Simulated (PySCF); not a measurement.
# C6H5F: core binding energies at several levels of theory, part 3 of 4

PySCF 2.14.0. Atoms count from 0.

### 8 X-ray photoelectron lines: SCAN, X2C

The job: settings as JSON, then the geometry in Å.

```
{"job": {"kind": "xps", "basis": "pcX-1"}, "charge": 0, "multiplicity": 1}
C      1.980458     0.981319     1.522176
C      1.189133     0.859104     0.612969
C      0.253011     0.727378    -0.486856
C     -0.162566    -0.599510    -1.041004
C     -0.824458    -1.134466     0.174437
F     -1.777734    -2.069601    -0.044871
C     -1.147711     0.232713    -0.304493
H      2.683070     1.087311     2.327800
H      0.354140     1.515452    -1.243573
H     -0.123984    -0.988525    -2.057167
H     -0.282162    -1.320674     1.111967
H     -2.100742     0.681044    -0.580747
```

Level: delta-SCF UKS SCAN, pcX-1 on the ionised atom, pcseg-1 elsewhere, spin-free X2C.

Standard output:

```text
ground state, core basis on atom 0 (C), 133 functions
  cycle   1  E = -331.22768720  |g| = 5.25e-01
  cycle   2  E = -331.20262166  |g| = 6.66e-01
  cycle   3  E = -331.28569298  |g| = 1.14e-01
  cycle   4  E = -331.28786375  |g| = 3.26e-02
  cycle   5  E = -331.28803336  |g| = 1.64e-02
  cycle   6  E = -331.28809199  |g| = 6.61e-03
  cycle   7  E = -331.28810386  |g| = 2.01e-03
  cycle   8  E = -331.28810315  |g| = 2.59e-04
  E(ground) = -331.29631414 Eh
hole in C 1s of atom 0
  cycle   1  E = -320.04742403  |g| = 1.50e+00
  cycle   2  E = -317.12665268  |g| = 2.45e+00
  cycle   3  E = -320.25552895  |g| = 7.95e-01
  cycle   4  E = -320.48180002  |g| = 5.40e-01
  cycle   5  E = -320.57006428  |g| = 3.19e-01
  cycle   6  E = -320.61702762  |g| = 6.07e-02
  cycle   7  E = -320.61901933  |g| = 2.56e-02
  cycle   8  E = -320.61940906  |g| = 1.22e-02
  cycle   9  E = -320.61962696  |g| = 7.14e-03
  cycle  10  E = -320.61973879  |g| = 4.92e-03
  cycle  11  E = -320.61978328  |g| = 2.27e-03
  cycle  12  E = -320.61979100  |g| = 9.08e-04
  cycle  13  E = -320.61979104  |g| = 4.93e-04
  E(ion) = -320.62714435 Eh   <S^2> = 0.8282   hole on atom = 1.000   binding energy = 290.323 eV
ground state, core basis on atom 1 (C), 133 functions
  cycle   1  E = -331.28606985  |g| = 6.37e-02
  cycle   2  E = -331.27892652  |g| = 1.76e-01
  cycle   3  E = -331.28701706  |g| = 9.49e-03
  cycle   4  E = -331.28703365  |g| = 5.27e-03
  cycle   5  E = -331.28704100  |g| = 1.22e-03
  cycle   6  E = -331.28703976  |g| = 3.39e-04
  E(ground) = -331.29544382 Eh
hole in C 1s of atom 1
  cycle   1  E = -320.03642715  |g| = 1.51e+00
  cycle   2  E = -318.24659042  |g| = 2.27e+00
  cycle   3  E = -320.39221651  |g| = 6.64e-01
  cycle   4  E = -320.55809374  |g| = 3.25e-01
  cycle   5  E = -320.58992516  |g| = 1.44e-01
  cycle   6  E = -320.59679396  |g| = 6.47e-02
  cycle   7  E = -320.59917891  |g| = 2.47e-02
  cycle   8  E = -320.59974399  |g| = 1.46e-02
  cycle   9  E = -320.60033196  |g| = 9.90e-03
  cycle  10  E = -320.60063136  |g| = 6.69e-03
  cycle  11  E = -320.60067568  |g| = 2.58e-03
  cycle  12  E = -320.60068505  |g| = 1.38e-03
  cycle  13  E = -320.60068831  |g| = 7.40e-04
  cycle  14  E = -320.60068907  |g| = 3.34e-04
  E(ion) = -320.60829801 Eh   <S^2> = 0.8639   hole on atom = 1.000   binding energy = 290.812 eV
ground state, core basis on atom 2 (C), 133 functions
  cycle   1  E = -331.28630171  |g| = 4.61e-02
  cycle   2  E = -331.28447878  |g| = 9.37e-02
  cycle   3  E = -331.28663044  |g| = 2.45e-02
  cycle   4  E = -331.28678164  |g| = 4.60e-03
  cycle   5  E = -331.28678586  |g| = 1.59e-03
  cycle   6  E = -331.28678649  |g| = 3.36e-04
  E(ground) = -331.29437138 Eh
hole in C 1s of atom 2
  cycle   1  E = -319.98229376  |g| = 1.52e+00
  cycle   2  E = -318.81323239  |g| = 2.11e+00
  cycle   3  E = -320.28779151  |g| = 7.26e-01
  cycle   4  E = -320.40465793  |g| = 5.15e-01
  cycle   5  E = -320.54161502  |g| = 1.22e-01
  cycle   6  E = -320.54762648  |g| = 5.17e-02
  cycle   7  E = -320.54852487  |g| = 1.36e-02
  cycle   8  E = -320.54861271  |g| = 5.25e-03
  cycle   9  E = -320.54864364  |g| = 2.72e-03
  cycle  10  E = -320.54865789  |g| = 1.87e-03
  cycle  11  E = -320.54866987  |g| = 1.21e-03
  cycle  12  E = -320.54867587  |g| = 8.42e-04
  cycle  13  E = -320.54868088  |g| = 5.45e-04
  cycle  14  E = -320.54868271  |g| = 2.93e-04
  E(ion) = -320.55598409 Eh   <S^2> = 0.7741   hole on atom = 1.000   binding energy = 292.206 eV
ground state, core basis on atom 3 (C), 133 functions
  cycle   1  E = -331.28589947  |g| = 4.12e-02
  cycle   2  E = -331.28543147  |g| = 5.81e-02
  cycle   3  E = -331.28621792  |g| = 1.11e-02
  cycle   4  E = -331.28622881  |g| = 9.03e-03
  cycle   5  E = -331.28624994  |g| = 2.47e-03
  cycle   6  E = -331.28625175  |g| = 4.29e-04
  E(ground) = -331.29433571 Eh
hole in C 1s of atom 3
  cycle   1  E = -320.00522641  |g| = 1.52e+00
  cycle   2  E = -318.64530078  |g| = 2.21e+00
  cycle   3  E = -320.42414848  |g| = 5.73e-01
  cycle   4  E = -320.41684375  |g| = 5.55e-01
  cycle   5  E = -320.56876802  |g| = 1.66e-01
  cycle   6  E = -320.58204557  |g| = 5.30e-02
  cycle   7  E = -320.58312487  |g| = 1.41e-02
  cycle   8  E = -320.58321694  |g| = 5.44e-03
  cycle   9  E = -320.58323949  |g| = 3.04e-03
  cycle  10  E = -320.58324870  |g| = 1.68e-03
  cycle  11  E = -320.58325355  |g| = 8.97e-04
  cycle  12  E = -320.58325595  |g| = 6.44e-04
  cycle  13  E = -320.58325612  |g| = 4.72e-04
  E(ion) = -320.59051516 Eh   <S^2> = 0.7757   hole on atom = 1.000   binding energy = 291.266 eV
ground state, core basis on atom 4 (C), 133 functions
  cycle   1  E = -331.28476396  |g| = 4.18e-02
  cycle   2  E = -331.28422970  |g| = 6.13e-02
  cycle   3  E = -331.28510432  |g| = 7.56e-03
  cycle   4  E = -331.28510028  |g| = 8.38e-03
  cycle   5  E = -331.28511718  |g| = 2.19e-03
  cycle   6  E = -331.28511900  |g| = 4.56e-04
  E(ground) = -331.29253766 Eh
hole in C 1s of atom 4
  cycle   1  E = -319.94087237  |g| = 1.51e+00
  cycle   2  E = -316.29087567  |g| = 2.79e+00
  cycle   3  E = -319.93101153  |g| = 1.10e+00
  cycle   4  E = -320.42216943  |g| = 4.60e-01
  cycle   5  E = -320.48494494  |g| = 1.94e-01
  cycle   6  E = -320.49612553  |g| = 6.31e-02
  cycle   7  E = -320.49772571  |g| = 3.34e-02
  cycle   8  E = -320.49827944  |g| = 1.21e-02
  cycle   9  E = -320.49835472  |g| = 4.38e-03
  cycle  10  E = -320.49836742  |g| = 1.51e-03
  cycle  11  E = -320.49837022  |g| = 5.30e-04
  cycle  12  E = -320.49836988  |g| = 2.74e-04
  E(ion) = -320.50615539 Eh   <S^2> = 0.7726   hole on atom = 1.000   binding energy = 293.512 eV
ground state, core basis on atom 5 (F), 133 functions
  cycle   1  E = -331.28280443  |g| = 4.23e-02
  cycle   2  E = -331.28258431  |g| = 4.36e-02
  cycle   3  E = -331.28299867  |g| = 1.36e-02
  cycle   4  E = -331.28301344  |g| = 9.19e-03
  cycle   5  E = -331.28303333  |g| = 2.62e-03
  cycle   6  E = -331.28303554  |g| = 4.29e-04
  E(ground) = -331.29219822 Eh
hole in F 1s of atom 5
  cycle   1  E = -304.93647050  |g| = 2.57e+00
  cycle   2  E = -303.04647351  |g| = 2.57e+00
  cycle   3  E = -304.78330878  |g| = 1.30e+00
  cycle   4  E = -305.76105918  |g| = 3.61e-01
  cycle   5  E = -305.72723076  |g| = 3.90e-01
  cycle   6  E = -305.79898005  |g| = 1.56e-01
  cycle   7  E = -305.81086179  |g| = 3.10e-02
  cycle   8  E = -305.81129200  |g| = 7.96e-03
  cycle   9  E = -305.81131897  |g| = 2.71e-03
  cycle  10  E = -305.81132233  |g| = 8.30e-04
  cycle  11  E = -305.81132276  |g| = 2.75e-04
  E(ion) = -305.82581344 Eh   <S^2> = 0.7564   hole on atom = 1.000   binding energy = 692.976 eV
```

Wall time 69 s (1 thread of Arm Neoverse N1, shared host); peak memory 0.6 GiB.

The holes in one table. −ε is the ground-state orbital energy:

```tsv
hole	stands for	environment	ΔSCF (eV)	−ε (eV)	⟨S²⟩
C1s on C0	C0	terminal alkyne carbon	290.32	273.5	0.828
C1s on C1	C1	alkyne carbon	290.81 (doubtful)	273.8	0.864
C1s on C2	C2	three-membered-ring carbon	292.21	275.3	0.774
C1s on C3	C3, C6	three-membered-ring carbon	291.27	274.6	0.776
C1s on C4	C4	three-membered-ring carbon bearing a halogen	293.51	276.3	0.773
F1s on F5	F5	fluorine on an sp3 carbon	692.98	666.4	0.756
```

Each hole run stands for the others of its class of like atoms.

Doubtful: the ion did not converge, its hole moved, or its ⟨S²⟩ is well above 0.75.

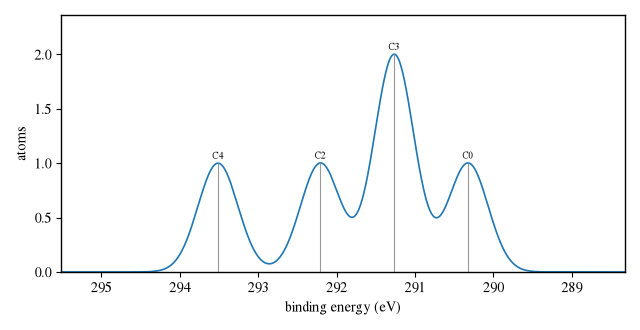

The C1s photoelectron lines, weighted by the number of atoms. Only 5 of the 6 C atoms are covered by sound results. Lines are broadened to a width of 0.60 eV (Gaussian).

### 9 Core holes by ΔSCF: SCAN, X2C

The job, as its differences from that of step 8:

```diff
@@ -1,2 +1,2 @@
-{"job": {"kind": "xps", "basis": "pcX-1"}, "charge": 0, "multiplicity": 1}
+{"job": {"kind": "xps", "basis": "def2-TZVP"}, "charge": 0, "multiplicity": 1}
 C      1.980458     0.981319     1.522176
```

With the program's defaults for keys left out, this is: delta-SCF UKS SCAN, def2-TZVP on the ionised atom, pcseg-1 elsewhere, spin-free X2C.

Standard output:

```text
ground state, core basis on atom 0 (C), 140 functions
  cycle   1  E = -331.24326902  |g| = 5.35e-01
  cycle   2  E = -331.21362677  |g| = 6.85e-01
  cycle   3  E = -331.30535172  |g| = 1.08e-01
  cycle   4  E = -331.30728585  |g| = 3.28e-02
  cycle   5  E = -331.30750924  |g| = 8.61e-03
  cycle   6  E = -331.30751434  |g| = 7.27e-03
  cycle   7  E = -331.30752531  |g| = 1.89e-03
  cycle   8  E = -331.30752527  |g| = 2.74e-04
  E(ground) = -331.31635084 Eh
hole in C 1s of atom 0
  cycle   1  E = -320.06576629  |g| = 1.46e+00
  cycle   2  E = -317.02306698  |g| = 2.34e+00
  cycle   3  E = -320.22802272  |g| = 8.25e-01
  cycle   4  E = -320.48284684  |g| = 5.41e-01
  cycle   5  E = -320.57075759  |g| = 3.31e-01
  cycle   6  E = -320.62231692  |g| = 6.65e-02
  cycle   7  E = -320.62471500  |g| = 2.71e-02
  cycle   8  E = -320.62514324  |g| = 1.28e-02
  cycle   9  E = -320.62536908  |g| = 7.29e-03
  cycle  10  E = -320.62549803  |g| = 5.24e-03
  cycle  11  E = -320.62555719  |g| = 2.67e-03
  cycle  12  E = -320.62556875  |g| = 1.13e-03
  cycle  13  E = -320.62556886  |g| = 6.38e-04
  cycle  14  E = -320.62557049  |g| = 2.53e-04
  E(ion) = -320.63329001 Eh   <S^2> = 0.8268   hole on atom = 1.000   binding energy = 290.701 eV
ground state, core basis on atom 1 (C), 140 functions
  cycle   1  E = -331.30797654  |g| = 3.73e-02
  cycle   2  E = -331.30564840  |g| = 1.01e-01
  cycle   3  E = -331.30831470  |g| = 9.28e-03
  cycle   4  E = -331.30833697  |g| = 2.24e-03
  cycle   5  E = -331.30833756  |g| = 9.75e-04
  cycle   6  E = -331.30833673  |g| = 2.35e-04
  E(ground) = -331.31748128 Eh
hole in C 1s of atom 1
  cycle   1  E = -320.05747229  |g| = 1.47e+00
  cycle   2  E = -318.24376916  |g| = 2.15e+00
  cycle   3  E = -320.36670348  |g| = 7.08e-01
  cycle   4  E = -320.56730577  |g| = 3.15e-01
  cycle   5  E = -320.59684227  |g| = 1.49e-01
  cycle   6  E = -320.60415206  |g| = 7.06e-02
  cycle   7  E = -320.60692027  |g| = 2.50e-02
  cycle   8  E = -320.60745734  |g| = 1.42e-02
  cycle   9  E = -320.60799733  |g| = 1.05e-02
  cycle  10  E = -320.60838814  |g| = 6.59e-03
  cycle  11  E = -320.60846234  |g| = 3.17e-03
  cycle  12  E = -320.60847425  |g| = 1.92e-03
  cycle  13  E = -320.60848579  |g| = 1.28e-03
  cycle  14  E = -320.60848673  |g| = 7.68e-04
  cycle  15  E = -320.60849004  |g| = 3.68e-04
  E(ion) = -320.61645293 Eh   <S^2> = 0.8601   hole on atom = 1.000   binding energy = 291.190 eV
ground state, core basis on atom 2 (C), 140 functions
  cycle   1  E = -331.30659173  |g| = 2.85e-02
  cycle   2  E = -331.30554345  |g| = 6.86e-02
  cycle   3  E = -331.30677117  |g| = 1.06e-02
  cycle   4  E = -331.30679827  |g| = 2.75e-03
  cycle   5  E = -331.30680057  |g| = 6.82e-04
  cycle   6  E = -331.30679926  |g| = 2.55e-04
  E(ground) = -331.31493850 Eh
hole in C 1s of atom 2
  cycle   1  E = -320.00236067  |g| = 1.48e+00
  cycle   2  E = -318.81583208  |g| = 2.02e+00
  cycle   3  E = -320.25716618  |g| = 7.70e-01
  cycle   4  E = -320.41988802  |g| = 5.01e-01
  cycle   5  E = -320.54868421  |g| = 1.22e-01
  cycle   6  E = -320.55479870  |g| = 5.03e-02
  cycle   7  E = -320.55565808  |g| = 1.40e-02
  cycle   8  E = -320.55575150  |g| = 5.48e-03
  cycle   9  E = -320.55578285  |g| = 2.84e-03
  cycle  10  E = -320.55579884  |g| = 1.87e-03
  cycle  11  E = -320.55580906  |g| = 1.22e-03
  cycle  12  E = -320.55581554  |g| = 8.51e-04
  cycle  13  E = -320.55581987  |g| = 5.65e-04
  cycle  14  E = -320.55582172  |g| = 3.23e-04
  E(ion) = -320.56321808 Eh   <S^2> = 0.7732   hole on atom = 1.000   binding energy = 292.569 eV
ground state, core basis on atom 3 (C), 140 functions
  cycle   1  E = -331.30744662  |g| = 1.96e-02
  cycle   2  E = -331.30739586  |g| = 2.42e-02
  cycle   3  E = -331.30753141  |g| = 4.59e-03
  cycle   4  E = -331.30753566  |g| = 3.07e-03
  cycle   5  E = -331.30753711  |g| = 1.32e-03
  cycle   6  E = -331.30753675  |g| = 3.66e-04
  E(ground) = -331.31624932 Eh
hole in C 1s of atom 3
  cycle   1  E = -320.02575394  |g| = 1.49e+00
  cycle   2  E = -318.67903205  |g| = 2.09e+00
  cycle   3  E = -320.40156179  |g| = 6.18e-01
  cycle   4  E = -320.43440135  |g| = 5.40e-01
  cycle   5  E = -320.57474280  |g| = 1.69e-01
  cycle   6  E = -320.58869336  |g| = 5.54e-02
  cycle   7  E = -320.58990247  |g| = 1.46e-02
  cycle   8  E = -320.59000195  |g| = 5.61e-03
  cycle   9  E = -320.59002735  |g| = 3.36e-03
  cycle  10  E = -320.59003688  |g| = 1.72e-03
  cycle  11  E = -320.59004219  |g| = 9.37e-04
  cycle  12  E = -320.59004445  |g| = 6.22e-04
  cycle  13  E = -320.59004606  |g| = 4.72e-04
  E(ion) = -320.59744547 Eh   <S^2> = 0.7752   hole on atom = 1.000   binding energy = 291.674 eV
ground state, core basis on atom 4 (C), 140 functions
  cycle   1  E = -331.30965570  |g| = 2.30e-02
  cycle   2  E = -331.30951196  |g| = 3.34e-02
  cycle   3  E = -331.30975470  |g| = 6.28e-03
  cycle   4  E = -331.30975572  |g| = 4.94e-03
  cycle   5  E = -331.30976294  |g| = 1.25e-03
  cycle   6  E = -331.30976317  |g| = 3.01e-04
  E(ground) = -331.31769425 Eh
hole in C 1s of atom 4
  cycle   1  E = -319.96634415  |g| = 1.47e+00
  cycle   2  E = -316.33554380  |g| = 2.66e+00
  cycle   3  E = -319.83830909  |g| = 1.20e+00
  cycle   4  E = -320.42308107  |g| = 4.75e-01
  cycle   5  E = -320.49458228  |g| = 2.14e-01
  cycle   6  E = -320.50788244  |g| = 6.75e-02
  cycle   7  E = -320.50966081  |g| = 3.95e-02
  cycle   8  E = -320.51038670  |g| = 1.65e-02
  cycle   9  E = -320.51052655  |g| = 4.80e-03
  cycle  10  E = -320.51054071  |g| = 1.58e-03
  cycle  11  E = -320.51054348  |g| = 5.84e-04
  cycle  12  E = -320.51054379  |g| = 2.14e-04
  E(ion) = -320.51835564 Eh   <S^2> = 0.7715   hole on atom = 1.000   binding energy = 293.865 eV
ground state, core basis on atom 5 (F), 140 functions
  cycle   1  E = -331.34416833  |g| = 5.49e-02
  cycle   2  E = -331.34353928  |g| = 8.00e-02
  cycle   3  E = -331.34447381  |g| = 1.08e-02
  cycle   4  E = -331.34448987  |g| = 3.73e-03
  cycle   5  E = -331.34449189  |g| = 1.26e-03
  cycle   6  E = -331.34449262  |g| = 4.42e-04
  E(ground) = -331.35383961 Eh
hole in F 1s of atom 5
  cycle   1  E = -304.98659478  |g| = 2.46e+00
  cycle   2  E = -303.12264692  |g| = 2.36e+00
  cycle   3  E = -302.18692297  |g| = 1.97e+00
  cycle   4  E = -305.69282206  |g| = 5.76e-01
  cycle   5  E = -305.77747253  |g| = 3.68e-01
  cycle   6  E = -305.82293731  |g| = 2.30e-01
  cycle   7  E = -305.84832937  |g| = 6.93e-02
  cycle   8  E = -305.85072661  |g| = 8.16e-03
  cycle   9  E = -305.85075515  |g| = 4.93e-03
  cycle  10  E = -305.85076656  |g| = 1.36e-03
  cycle  11  E = -305.85076811  |g| = 3.55e-04
  E(ion) = -305.86600611 Eh   <S^2> = 0.7562   hole on atom = 1.000   binding energy = 693.559 eV
```

It took 78 s on 1 thread of Arm Neoverse N1, shared host; peak memory 0.6 GiB.

The holes in one table. −ε is the ground-state orbital energy:

```tsv
hole	stands for	environment	ΔSCF (eV)	−ε (eV)	⟨S²⟩
C1s on C0	C0	terminal alkyne carbon	290.70	273.5	0.827
C1s on C1	C1	alkyne carbon	291.19 (doubtful)	273.8	0.860
C1s on C2	C2	three-membered-ring carbon	292.57	275.2	0.773
C1s on C3	C3, C6	three-membered-ring carbon	291.67	274.6	0.775
C1s on C4	C4	three-membered-ring carbon bearing a halogen	293.86	276.3	0.771
F1s on F5	F5	fluorine on an sp3 carbon	693.56	666.9	0.756
```

Each hole run stands for the others of its class of like atoms.

Doubtful: the ion did not converge, its hole moved, or its ⟨S²⟩ is well above 0.75.

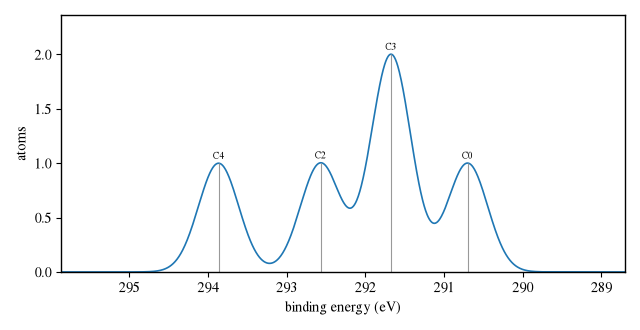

The C1s photoelectron lines, weighted by the number of atoms. Only 5 of the 6 C atoms are covered by sound results. Lines are broadened to a width of 0.60 eV (Gaussian).

(Continued in part 4 of 4.)
